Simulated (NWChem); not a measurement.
# GeH3O (SMILES [OH][GeH2]): UCCD/LANL2DZ (core potential)

Wanted: a single-point energy of GeH3O. The job is set up through an ASE script.

Program for the calculation: NWChem 7.3.0.

## Step 1: The system as given

GeH3O has 5 atoms, charge 0, and is taken as a doublet. SMILES: `[OH][GeH2]`. The shape is that of a PBE0-D4/def2-TZVP optimisation.

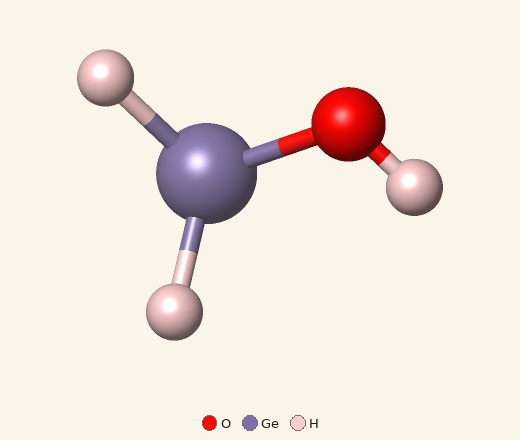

The structure, seen from a chosen angle (oxygen red, germanium purple, hydrogen pink).

## Step 2: The energy at UCCD/LANL2DZ (core potential)

The input, sp.xyz:

```xyz
5
GeH3O energy
O      0.355500    -1.075800     0.460700
Ge    -0.520100     0.416100     0.017700
H      1.097400    -0.907600     1.046500
H     -1.396800    -0.014400    -1.180300
H      0.513900     1.508000    -0.385900
```

The input, run.py:

```python
from ase.io import read
from ase.calculators.nwchem import NWChem

mol = read('sp.xyz')

calc = NWChem(
    label='sp',
    theory='tce',
    memory='2200 mb',
    basis='LANL2DZ',
    basispar='spherical bse',
    scf={'nopen': '1', 'uhf': None, 'maxiter': '60', 'direct': None},
    tce={'scf': None, 'ccd': None, 'freeze': 'core 1', 'maxiter': '100'},
    task='energy',
    **{'ecp bse': {'Ge library': 'LANL2DZ'}},
)
mol.calc = calc

print("Total energy (eV):", round(mol.get_potential_energy(), 6))
```

Started as:

```console
$ export ASE_NWCHEM_COMMAND="nwchem PREFIX.nwi > PREFIX.nwo"
$ python run.py
```

Output:

```text
Total energy (eV): -2187.229352
```

The calculator wrote sp.nwi:

```
title "sp"

permanent_dir sp

scratch_dir sp

start sp

geometry units angstrom nocenter noautosym noautoz
  O  3.5549999999999998e-01 -1.0758000000000001e+00 4.6070000000000000e-01
  Ge -5.2010000000000001e-01 4.1610000000000003e-01 1.7700000000000000e-02
  H  1.0973999999999999e+00 -9.0759999999999996e-01 1.0465000000000000e+00
  H  -1.3968000000000000e+00 -1.4400000000000000e-02 -1.1802999999999999e+00
  H  5.1390000000000002e-01 1.5080000000000000e+00 -3.8590000000000002e-01
end

memory 2200 mb

basis spherical bse noprint
   * library LANL2DZ
end

scf
  nopen 1
  uhf
  maxiter 60
  direct
end
tce
  scf
  ccd
  freeze core 1
  maxiter 100
end
ecp bse
  Ge library LANL2DZ
end

task tce energy
```

sp.nwo:

```text
Northwest Computational Chemistry Package (NWChem) 7.3.0
             --------------------------------------------------------

           Job information
           ---------------

    nwchem branch   = 7.3.0
    use scalapack   = T
    input           = sp.nwi
    prefix          = sp.
    data base       = sp/sp.db
    status          = startup
    nproc           =        1

           Memory information
           ------------------

    heap     =     72089598 doubles =      550.0 Mbytes
    stack    =     72089595 doubles =      550.0 Mbytes
    global   =    144179200 doubles =     1100.0 Mbytes (distinct from heap & stack)
    total    =    288358393 doubles =     2200.0 Mbytes
    verify   = yes
    hardfail = no

           Directory information
           ---------------------

  0 permanent = sp
  0 scratch   = sp

[... 31 lines left out ...]
            Nuclear Dipole moment (a.u.)
[... 81 lines left out ...]
 1-e energy   =    -151.648313
[... 7 lines left out ...]
         Quadratically convergent UHF
[... 13 lines left out ...]
       Final UHF  results
[... 3 lines left out ...]
      One electron energy =   -153.128638829826
[... 1 line left out ...]
 Nuclear repulsion energy =     21.240222725624
[... 30 lines left out ...]
          Final beta eigenvalues
[... 164 lines left out ...]
                     UHF Final Beta Molecular Orbital Analysis
[... 303 lines left out ...]
 tce_ao2e: fast2e=1
 half-transformed integrals in memory

 2-e (intermediate) file size =          661779
 2-e (intermediate) file name = sp/sp.v2i

 tce_mo2e: fast2e=1
 2-e integrals stored in memory

 2-e file size   =           528441
 2-e file name   = sp/sp.v2
 T2-number-of-boxes                    3

 t2 file size   =            30321
 t2 file name   = sp/sp.t2
 t2 file handle =       -998

 CCD iterations
 --------------------------------------------------------
 Iter          Residuum       Correlation     Cpu    Wall
 --------------------------------------------------------
    1   0.1192559991789  -0.1666423632676     0.0     0.0
    2   0.0384813335835  -0.1713726005795     0.0     0.0
    3   0.0152548501558  -0.1766731834106     0.0     0.0
[... 28 lines of this table left out ...]
   32   0.0000000781993  -0.1791874797321     0.0     0.0
 --------------------------------------------------------
 Iterations converged
 CCD correlation energy / hartree =        -0.179187479732106
 CCD total energy / hartree       =       -80.379196776115847

 Doubles contributions

 Task  times  cpu:        1.2s     wall:        1.2s
 Total times  cpu:        1.3s     wall:        1.3s
```

Run time: 2.7 s. Hardware: 1 thread of Intel Xeon Platinum 8259CL at 2.50GHz (Skylake/Cascade Lake), shared host; peak memory 0.11 GiB.

## Step 3: Outcome

Level: UCCD/LANL2DZ (core potential), 1 core orbital frozen.

```
                                                  quantity         value
                                              total energy  -80.37920 Eh
HOMO energy (Hartree–Fock orbitals) (highest over α and β)      -9.14 eV
 LUMO energy (Hartree–Fock orbitals) (lowest over α and β)       0.74 eV
                correlation energy (1 core orbital frozen)    -179.2 mEh
                                                      ⟨S²⟩         0.753
```

What this shows: Mulliken charges run from -0.92 on O1 to +0.79 on Ge2.
